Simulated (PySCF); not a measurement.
C3H10OSi2

```xyz
16

C     2.5110    0.0923    0.2860
Si    0.6919    0.0973    0.7970
C    -0.3951   -1.2172   -0.0630
C    -1.7577   -0.5641   -0.3428
Si   -1.4570    1.3010   -0.6138
O    -0.0428    1.4418    0.2000
H     3.0186    0.9630    0.6872
H     3.0131   -0.7886    0.6706
H     2.6331    0.1053   -0.7930
H     0.5065    0.1383    2.2505
H     0.0651   -1.5019   -1.0121
H    -0.5189   -2.1377    0.5071
H    -2.3986   -0.6940    0.5319
H    -2.2658   -1.0601   -1.1698
H    -1.1950    1.6641   -2.0041
H    -2.4160    2.1695    0.0570
```

Geometry: GFN2-xTB.

Computed with CAM-B3LYP/def2-SVPD, SCF density, gas phase in PySCF 2.14.0.

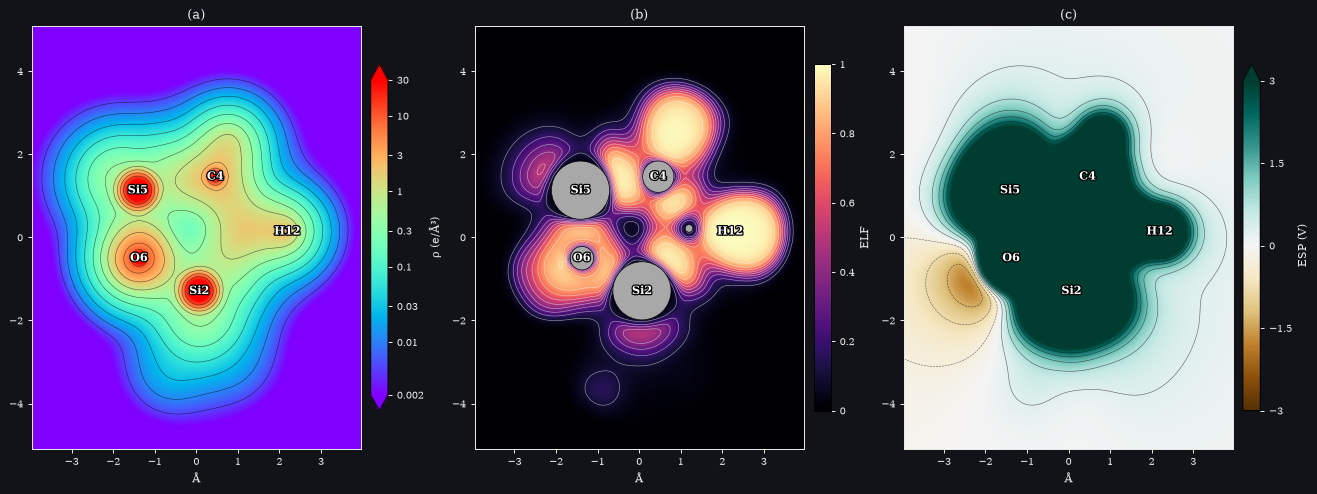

Figure 1. (a) total electron density; (b) ELF; (c) molecular electrostatic potential on the plane of atoms Si2, O6 and Si5. Grey discs cover the atomic cores in the ELF map.

### Describe what can be read from this map.

Atoms in the plane: Si, C, O and H. Si–O (1.64 Å): the density is about 1.1 e/Å³ at the midpoint; the ELF peaks at about 0.85 between the atoms: a shared but strongly polarised pair. C–Si (1.91 Å): ρ is about 0.94 e/Å³ halfway; the ELF peaks at about 0.95 between the atoms: localised, covalent bonding. The ELF also peaks beside O6, away from the bonds: lone-pair regions. In this plane, outside the dense part of the molecule, the potential is most negative (−1.8 V) near O6.

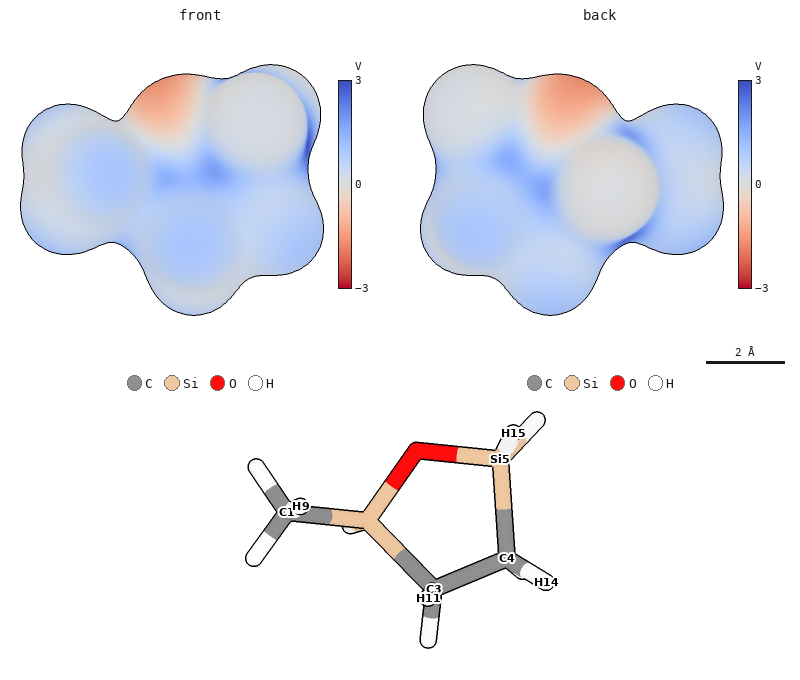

Figure 2. The electrostatic potential painted on the density surface at 0.004 e/bohr³, seen from the front and from behind; the colour scale runs from red (negative) to blue (positive). The bare structure is drawn below in the same view.

### Describe the electrostatic potential map.

The most negative region (about −1.6 V, or −37 kcal/mol for a unit charge) lies over O6, the most positive (about +2.5 V, or +58 kcal/mol for a unit charge) over Si5. O6 is a likely acceptor of a hydrogen bond.

Cost: the TDDFT CAM-B3LYP/def2-SVPD run behind this (16 atoms in its input) took 93 s of wall time on one thread of Arm Neoverse N1, with a peak memory of 0.97 GiB. The host was shared with other jobs.
